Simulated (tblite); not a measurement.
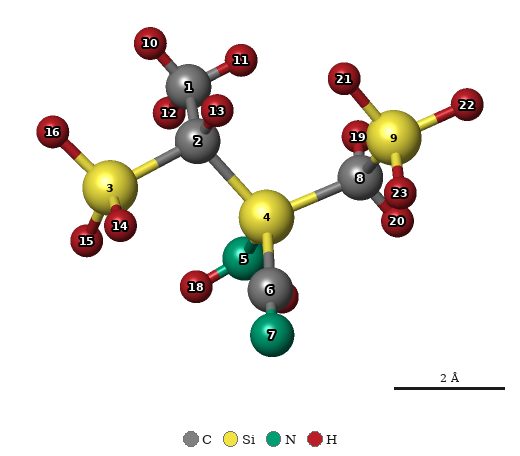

*The starting structure (ball-and-stick view, seen at a tilt; atoms are numbered from 1 in the order of the input).*

Bond lengths as drawn: C–C 1.54 Å, C–H 1.09 to 1.10 Å, C–N 1.16 Å, C–Si 1.84 to 1.91 Å, H–N 1.01 to 1.03 Å, H–Si 1.47 to 1.49 Å and N–Si 1.75 Å.

**Geometry relaxation, with input and output: C4H14N2Si3 (part 1 of 4)**

System: C4H14N2Si3.
Method: GFN2-xTB geometry optimisation, gas phase (tblite 0.8.0).

It belongs to a series of runs on one base structure; here: H on Si replaced by CN.

Output:
```
step      E/eV     max force
  0    -725.70824    1.834
  1    -725.76474    3.677
  2    -725.80648    1.794
  3    -725.84988    0.703
  4    -725.87625    0.594
  5    -725.91284    0.841
  6    -725.93418    0.449
  7    -725.94558    0.190
  8    -725.95281    0.253
  9    -725.96009    0.312
 10    -725.96660    0.209
 11    -725.97252    0.157
 12    -725.97777    0.208
 13    -725.98228    0.250
 14    -725.98635    0.195
 15    -725.99048    0.135
 16    -725.99499    0.199
 17    -725.99976    0.264
 18    -726.00379    0.212
 19    -726.00652    0.091
 20    -726.00821    0.073
 21    -726.00961    0.104
 22    -726.01101    0.110
 23    -726.01244    0.080
 24    -726.01395    0.089
 25    -726.01553    0.107
 26    -726.01699    0.120
 27    -726.01820    0.098
 28    -726.01926    0.079
 29    -726.02021    0.092
 30    -726.02108    0.104
 31    -726.02176    0.070
 32    -726.02224    0.044
 33    -726.02265    0.053
 34    -726.02314    0.099
 35    -726.02370    0.111
 36    -726.02421    0.075
 37    -726.02460    0.038
 38    -726.02492    0.041
 39    -726.02527    0.075
 40    -726.02569    0.084
 41    -726.02612    0.056
 42    -726.02651    0.041
 43    -726.02687    0.050
 44    -726.02726    0.087
 45    -726.02768    0.084
 46    -726.02797    0.040
 47    -726.02810    0.025
 48    -726.02821    0.035
 49    -726.02837    0.060
 50    -726.02862    0.076
 51    -726.02892    0.064
 52    -726.02917    0.032
 53    -726.02932    0.028
 54    -726.02947    0.047
 55    -726.02966    0.057
 56    -726.02990    0.037
 57    -726.03017    0.037
 58    -726.03045    0.045
 59    -726.03078    0.059
 60    -726.03114    0.067
 61    -726.03150    0.035
 62    -726.03178    0.036
 63    -726.03204    0.054
 64    -726.03237    0.064
 65    -726.03283    0.057
 66    -726.03336    0.055
 67    -726.03380    0.038
 68    -726.03406    0.031
 69    -726.03421    0.029
 70    -726.03436    0.033
 71    -726.03453    0.033
 72    -726.03472    0.045
 73    -726.03491    0.033
 74    -726.03507    0.026
 75    -726.03522    0.026
 76    -726.03539    0.035
 77    -726.03560    0.040
 78    -726.03586    0.037
 79    -726.03613    0.037
 80    -726.03640    0.032
 81    -726.03664    0.036
 82    -726.03687    0.039
 83    -726.03714    0.040
 84    -726.03746    0.043
 85    -726.03781    0.053
 86    -726.03812    0.056
 87    -726.03839    0.035
 88    -726.03867    0.040
 89    -726.03907    0.060
 90    -726.03960    0.078
 91    -726.04016    0.061
 92    -726.04061    0.036
 93    -726.04093    0.042
 94    -726.04121    0.040
 95    -726.04153    0.085
 96    -726.04190    0.065
 97    -726.04233    0.037
 98    -726.04259    0.040
 99    -726.04284    0.084
100    -726.04315    0.049
101    -726.04338    0.060
102    -726.04354    0.042
103    -726.04365    0.027
104    -726.04381    0.057
105    -726.04411    0.046
106    -726.04438    0.038
107    -726.04455    0.027
108    -726.04465    0.023
109    -726.04473    0.027
110    -726.04483    0.025
111    -726.04496    0.027
112    -726.04514    0.034
113    -726.04530    0.038
114    -726.04540    0.024
115    -726.04546    0.014
116    -726.04552    0.023
117    -726.04560    0.037
118    -726.04569    0.036
119    -726.04578    0.022
120    -726.04586    0.022
121    -726.04596    0.030
122    -726.04607    0.046
123    -726.04618    0.043
124    -726.04626    0.023
125    -726.04631    0.014
126    -726.04635    0.018
127    -726.04641    0.032
128    -726.04648    0.035
129    -726.04654    0.025
130    -726.04658    0.012
131    -726.04660    0.014
132    -726.04664    0.028
133    -726.04671    0.040
134    -726.04681    0.042
135    -726.04688    0.033
136    -726.04692    0.017
137    -726.04694    0.012
138    -726.04696    0.013
139    -726.04699    0.021
140    -726.04701    0.022
141    -726.04703    0.014
142    -726.04704    0.010
143    -726.04705    0.012
144    -726.04707    0.013
145    -726.04708    0.010
146    -726.04710    0.009
```

Trajectory as extended XYZ (Å, eV, eV/Å), 36 of the 147 frames kept, from step=0 to step=146:
```
23
Properties=species:S:1:pos:R:3:forces:R:3 step=0 energy=-725.70824
C     1.5717    1.4184    0.7869   -0.5210  -0.0510   0.1330
C     0.8541    0.7393   -0.4000    0.0540  -0.2430   0.4060
Si    2.0230    0.1411   -1.7436    0.4450   0.2250  -0.8520
Si   -0.2030   -0.7735    0.0929    0.1610   0.0460   0.5480
N     0.7890   -1.8555    1.0413    0.0790  -0.5960  -1.1160
C    -0.9400   -1.7194   -1.3879   -0.3700  -0.2580  -0.8000
N    -1.3716   -2.3136   -2.2822    0.5290   0.6740   1.1240
C    -1.5648   -0.2594    1.2997    0.3770  -0.7920   0.4500
Si   -2.7656    0.8011    0.3943   -1.3020   1.2420  -0.3530
H     2.1246    2.2962    0.4533    0.0080  -0.0940  -0.0870
H     0.8367    1.7672    1.5321    0.2440  -0.1640  -0.2720
H     2.2650    0.7503    1.2983   -0.1190  -0.0320  -0.1730
H     0.1856    1.4730   -0.8394   -0.1140   0.1540  -0.0880
H     1.2427   -0.2098   -2.9609    0.2040   0.0360   0.3750
H     2.8037   -1.0210   -1.3002   -0.0260   0.0480  -0.0060
H     2.9436    1.2424   -2.0943   -0.0720  -0.1840   0.0510
H     0.2299   -2.6381    1.3610    0.1750   0.0210   0.3260
H     1.5108   -2.2736    0.4436   -0.0640   0.2330   0.5890
H    -1.1378    0.2697    2.1549   -0.0200  -0.1610  -0.1530
H    -2.0655   -1.1550    1.6929    0.1390   0.2720  -0.0410
H    -2.1016    2.0210   -0.1356   -0.1450  -0.2800   0.1240
H    -3.8434    1.2469    1.3202    0.2640  -0.1000  -0.2140
H    -3.3919    0.0795   -0.7174    0.0760   0.0020   0.0290
23
Properties=species:S:1:pos:R:3:forces:R:3 step=4 energy=-725.87625
C     1.5608    1.4140    0.7843   -0.1460  -0.0650  -0.0380
C     0.8564    0.7296   -0.3976    0.0660  -0.0610  -0.0570
Si    2.0395    0.1506   -1.7692    0.0700   0.0710   0.0010
Si   -0.2000   -0.7701    0.1107   -0.0540   0.0690  -0.0080
N     0.7774   -1.8821    0.9979    0.0680  -0.2840  -0.2680
C    -0.9375   -1.6968   -1.3836    0.1520   0.4640   0.3380
N    -1.3610   -2.3023   -2.2585   -0.0290  -0.0720  -0.0470
C    -1.5702   -0.2661    1.2984   -0.1620  -0.0400   0.0780
Si   -2.8041    0.8347    0.3877   -0.1620   0.0560  -0.0020
H     2.1211    2.2861    0.4486   -0.0010  -0.0400  -0.0840
H     0.8391    1.7616    1.5263   -0.0010  -0.0680  -0.0780
H     2.2560    0.7473    1.2877   -0.0330  -0.1070  -0.0660
H     0.1854    1.4723   -0.8398    0.0020  -0.0460  -0.0230
H     1.2507   -0.2099   -2.9469    0.0230  -0.0290   0.0100
H     2.8023   -1.0156   -1.3029    0.0180   0.0570  -0.0390
H     2.9486    1.2411   -2.0953    0.1410   0.0810  -0.0520
H     0.2408   -2.6428    1.3841    0.1190  -0.1270   0.2290
H     1.5349   -2.2756    0.4605    0.1970  -0.0460   0.1730
H    -1.1375    0.2611    2.1505   -0.0590  -0.0790  -0.1010
H    -2.0658   -1.1529    1.6976    0.0020   0.1190  -0.0280
H    -2.1077    2.0143   -0.1317   -0.0480   0.0390   0.0060
H    -3.8437    1.2485    1.3196   -0.1410   0.0860   0.0840
H    -3.3902    0.0799   -0.7184   -0.0190   0.0210  -0.0260
23
Properties=species:S:1:pos:R:3:forces:R:3 step=8 energy=-725.95281
C     1.5495    1.3995    0.7704    0.1020  -0.0030  -0.0090
C     0.8624    0.7168   -0.4116   -0.0410   0.0180   0.0030
Si    2.0618    0.1697   -1.7806   -0.0070   0.0080  -0.0050
Si   -0.1991   -0.7614    0.1320    0.0960  -0.0850   0.0450
N     0.7651   -1.9443    0.9344   -0.0140   0.0710   0.1680
C    -0.9330   -1.6220   -1.3659   -0.1360  -0.0780  -0.1980
N    -1.3404   -2.2805   -2.2126    0.0280   0.1220   0.0660
C    -1.6007   -0.2601    1.2919    0.0760   0.0300  -0.0430
Si   -2.8457    0.8530    0.3909    0.0610  -0.0670   0.0790
H     2.1149    2.2672    0.4309    0.0150  -0.0050  -0.0020
H     0.8304    1.7461    1.5119   -0.0440  -0.0360  -0.0440
H     2.2412    0.7243    1.2672    0.0070  -0.0570  -0.0010
H     0.1869    1.4585   -0.8472   -0.0350  -0.0340  -0.0830
H     1.2602   -0.2156   -2.9405    0.0470   0.0210  -0.0460
H     2.8094   -1.0011   -1.3126    0.1010   0.0210  -0.0110
H     2.9822    1.2586   -2.1075    0.0280   0.0050  -0.0150
H     0.2807   -2.6684    1.4395    0.1360  -0.0670   0.0000
H     1.5983   -2.2956    0.4964    0.0340  -0.0660   0.0160
H    -1.1495    0.2493    2.1383   -0.0810   0.1270   0.0910
H    -2.0797   -1.1445    1.7001   -0.1310  -0.0490  -0.0360
H    -2.1237    2.0217   -0.1281   -0.1060   0.0280   0.0390
H    -3.8787    1.2702    1.3386   -0.0560   0.0390  -0.0270
H    -3.3974    0.0859   -0.7257   -0.0790   0.0610   0.0130
23
Properties=species:S:1:pos:R:3:forces:R:3 step=13 energy=-725.98228
C     1.5566    1.3894    0.7597   -0.0920  -0.0320  -0.0340
C     0.8622    0.7095   -0.4223    0.0320  -0.0960  -0.0100
Si    2.0732    0.1758   -1.7877    0.0480  -0.0200  -0.0150
Si   -0.1833   -0.7796    0.1447   -0.0360  -0.0130   0.0840
N     0.7877   -1.9537    0.9649    0.0780  -0.0360  -0.0280
C    -0.9490   -1.5956   -1.3729    0.1200   0.0220   0.2180
N    -1.3474   -2.2565   -2.2189   -0.1050  -0.0050  -0.1670
C    -1.5968   -0.2589    1.2960   -0.0570  -0.0220   0.0280
Si   -2.8527    0.8481    0.4076   -0.0890   0.0730  -0.0660
H     2.1230    2.2588    0.4266    0.0170  -0.0370   0.0140
H     0.8228    1.7284    1.4916    0.0480  -0.0020  -0.0040
H     2.2384    0.7020    1.2573   -0.0160   0.0290  -0.0320
H     0.1776    1.4391   -0.8704    0.0220  -0.0570   0.0410
H     1.2828   -0.2092   -2.9542    0.0370   0.0020  -0.0520
H     2.8450   -0.9828   -1.3215    0.0500   0.0270  -0.0110
H     2.9983    1.2627   -2.1151   -0.0110   0.0130   0.0010
H     0.3310   -2.7021    1.4636   -0.0050   0.0660  -0.0030
H     1.6194   -2.3124    0.5192   -0.0570   0.0960   0.0230
H    -1.1859    0.2740    2.1546   -0.0320  -0.1080  -0.0350
H    -2.1120   -1.1397    1.6835    0.0890   0.0690   0.0030
H    -2.1666    2.0337   -0.1110   -0.0060   0.0660   0.0150
H    -3.9025    1.2851    1.3322    0.0080  -0.0360   0.0110
H    -3.4266    0.1107   -0.7174   -0.0460   0.0010   0.0180
23
Properties=species:S:1:pos:R:3:forces:R:3 step=17 energy=-725.99976
C     1.5495    1.3735    0.7426    0.1230  -0.0060   0.0670
C     0.8681    0.6783   -0.4346   -0.0290   0.0350   0.0680
Si    2.0923    0.1733   -1.8007   -0.0370  -0.0010   0.0170
Si   -0.1812   -0.7950    0.1713    0.0110   0.0120  -0.0630
N     0.8092   -1.9586    0.9860   -0.1010   0.0910   0.0190
C    -0.9446   -1.6017   -1.3526   -0.0750  -0.1700  -0.1240
N    -1.3645   -2.2085   -2.2324    0.0680   0.1870   0.1740
C    -1.6136   -0.2503    1.2922    0.0360  -0.0010  -0.0580
Si   -2.8741    0.8624    0.4044    0.0490  -0.0140   0.0250
H     2.1305    2.2392    0.4257   -0.0440  -0.0010  -0.1020
H     0.8253    1.7168    1.4792   -0.0600  -0.0040  -0.0140
H     2.2316    0.6929    1.2419    0.0540  -0.0870   0.0610
H     0.1773    1.4043   -0.8758   -0.0260  -0.0490  -0.0470
H     1.3139   -0.2031   -2.9772    0.0310  -0.0260  -0.0460
H     2.8879   -0.9628   -1.3312    0.0640  -0.0520   0.0000
H     3.0058    1.2702   -2.1196   -0.0010   0.0590   0.0040
H     0.3635   -2.7116    1.4857   -0.0100   0.0250   0.0190
H     1.6385   -2.3026    0.5321    0.0550   0.0390  -0.0300
H    -1.2179    0.2659    2.1637    0.0500   0.0420   0.0120
H    -2.1188   -1.1307    1.6778   -0.0920  -0.0970   0.0100
H    -2.2005    2.0619   -0.0934    0.0300   0.0610  -0.0180
H    -3.9194    1.2851    1.3334   -0.0580  -0.0090   0.0890
H    -3.4633    0.1280   -0.7085   -0.0390  -0.0340  -0.0640
23
Properties=species:S:1:pos:R:3:forces:R:3 step=21 energy=-726.00961
C     1.5573    1.3622    0.7427   -0.0310  -0.0220  -0.0240
C     0.8716    0.6639   -0.4333    0.0230  -0.0210  -0.0310
Si    2.1003    0.1693   -1.8044    0.0310  -0.0080   0.0090
Si   -0.1813   -0.8017    0.1773   -0.0160   0.0140   0.0210
N     0.8164   -1.9479    1.0031    0.0190  -0.0060  -0.0170
C    -0.9425   -1.6192   -1.3364    0.0010   0.0780   0.0340
N    -1.3786   -2.1687   -2.2418   -0.0490  -0.0510  -0.0760
C    -1.6202   -0.2509    1.2888   -0.0330  -0.0220   0.0170
Si   -2.8822    0.8696    0.4045   -0.0270  -0.0060   0.0150
H     2.1295    2.2278    0.4097   -0.0010  -0.0280  -0.0220
H     0.8225    1.7091    1.4695    0.0370  -0.0180  -0.0050
H     2.2372    0.6773    1.2445   -0.0020   0.0250   0.0190
H     0.1737    1.3776   -0.8844    0.0190   0.0140   0.0060
H     1.3391   -0.2040   -2.9970    0.0450  -0.0250   0.0320
H     2.9213   -0.9574   -1.3382   -0.0130   0.0160  -0.0270
H     3.0041    1.2816   -2.1192   -0.0500   0.0050   0.0290
H     0.3781   -2.7089    1.4980    0.0070   0.0370   0.0120
H     1.6466   -2.2832    0.5377   -0.0240   0.0520   0.0490
H    -1.2284    0.2648    2.1660    0.0210  -0.0120  -0.0580
H    -2.1328   -1.1342    1.6718   -0.0190   0.0270  -0.0370
H    -2.2161    2.0847   -0.0849   -0.0170  -0.0590   0.0150
H    -3.9320    1.2794    1.3455    0.0390  -0.0330   0.0110
H    -3.4883    0.1356   -0.7092    0.0420   0.0420   0.0280
23
Properties=species:S:1:pos:R:3:forces:R:3 step=25 energy=-726.01553
C     1.5602    1.3483    0.7363    0.0050   0.0140  -0.0140
C     0.8766    0.6491   -0.4392   -0.0540  -0.0280   0.0330
Si    2.1122    0.1656   -1.8045   -0.0230  -0.0020   0.0040
Si   -0.1870   -0.8026    0.1812   -0.0240  -0.0520  -0.0550
N     0.8169   -1.9389    1.0095   -0.0290   0.0430   0.0300
C    -0.9508   -1.6142   -1.3339   -0.0520   0.0110  -0.0930
N    -1.3928   -2.1446   -2.2491    0.0040   0.0040   0.0360
C    -1.6323   -0.2544    1.2843    0.0460   0.0050  -0.0450
Si   -2.8929    0.8717    0.4119    0.0200  -0.0100   0.0110
H     2.1276    2.2110    0.3901    0.0360   0.0000   0.0330
H     0.8275    1.6987    1.4619   -0.0070   0.0150   0.0020
H     2.2406    0.6718    1.2508   -0.0070   0.0190  -0.0510
H     0.1782    1.3632   -0.8901    0.0430   0.0200   0.0010
H     1.3694   -0.2144   -3.0014   -0.0130  -0.0400  -0.0310
H     2.9425   -0.9524   -1.3503    0.0430  -0.0420   0.0220
H     2.9907    1.2953   -2.1103    0.0130   0.0530   0.0150
H     0.3907   -2.6986    1.5148   -0.0010   0.0070   0.0140
H     1.6565   -2.2580    0.5545    0.0320   0.0080   0.0160
H    -1.2280    0.2624    2.1532   -0.0260  -0.0280   0.0370
H    -2.1532   -1.1343    1.6595    0.0130   0.0020   0.0270
H    -2.2303    2.0837   -0.0753    0.0230   0.0240   0.0010
H    -3.9333    1.2671    1.3623   -0.0250  -0.0020   0.0520
H    -3.4937    0.1514   -0.7059   -0.0190  -0.0180  -0.0460
23
Properties=species:S:1:pos:R:3:forces:R:3 step=29 energy=-726.02021
C     1.5614    1.3408    0.7302    0.0040   0.0050   0.0190
C     0.8746    0.6349   -0.4399    0.0540   0.0480  -0.0370
Si    2.1187    0.1598   -1.8035    0.0260  -0.0120  -0.0160
Si   -0.1962   -0.8120    0.1725    0.0180   0.0430   0.0030
N     0.8165   -1.9222    1.0229    0.0070  -0.0270  -0.0230
C    -0.9656   -1.6068   -1.3463    0.0090   0.0100   0.0040
N    -1.4104   -2.1335   -2.2610   -0.0470  -0.0410  -0.0670
C    -1.6345   -0.2585    1.2767   -0.0380  -0.0030   0.0330
Si   -2.8985    0.8715    0.4179   -0.0280   0.0190  -0.0240
H     2.1339    2.1993    0.3819   -0.0030   0.0160   0.0030
H     0.8314    1.6951    1.4566   -0.0110   0.0190  -0.0080
H     2.2440    0.6710    1.2466    0.0120  -0.0510  -0.0130
H     0.1895    1.3579   -0.8943   -0.0240   0.0070  -0.0200
H     1.3912   -0.2317   -3.0097    0.0040  -0.0170   0.0190
H     2.9656   -0.9549   -1.3556   -0.0090   0.0370   0.0080
H     2.9777    1.3136   -2.0975   -0.0230  -0.0320   0.0200
H     0.3979   -2.6864    1.5283    0.0010   0.0060   0.0140
H     1.6636   -2.2325    0.5730   -0.0020   0.0130   0.0440
H    -1.2318    0.2534    2.1497    0.0020  -0.0230   0.0130
H    -2.1635   -1.1331    1.6541    0.0310  -0.0240   0.0110
H    -2.2359    2.0860   -0.0665    0.0060   0.0140   0.0180
H    -3.9345    1.2538    1.3842    0.0190  -0.0130  -0.0090
H    -3.4999    0.1616   -0.7103   -0.0070   0.0070   0.0090
```

Cost: the GFN2-xTB geometry optimisation behind this (23 atoms in its input) took 2.9 s (wall time) on one thread of Arm Neoverse N1, with a peak memory of 0.18 GiB. The host was shared, so the time is rough.
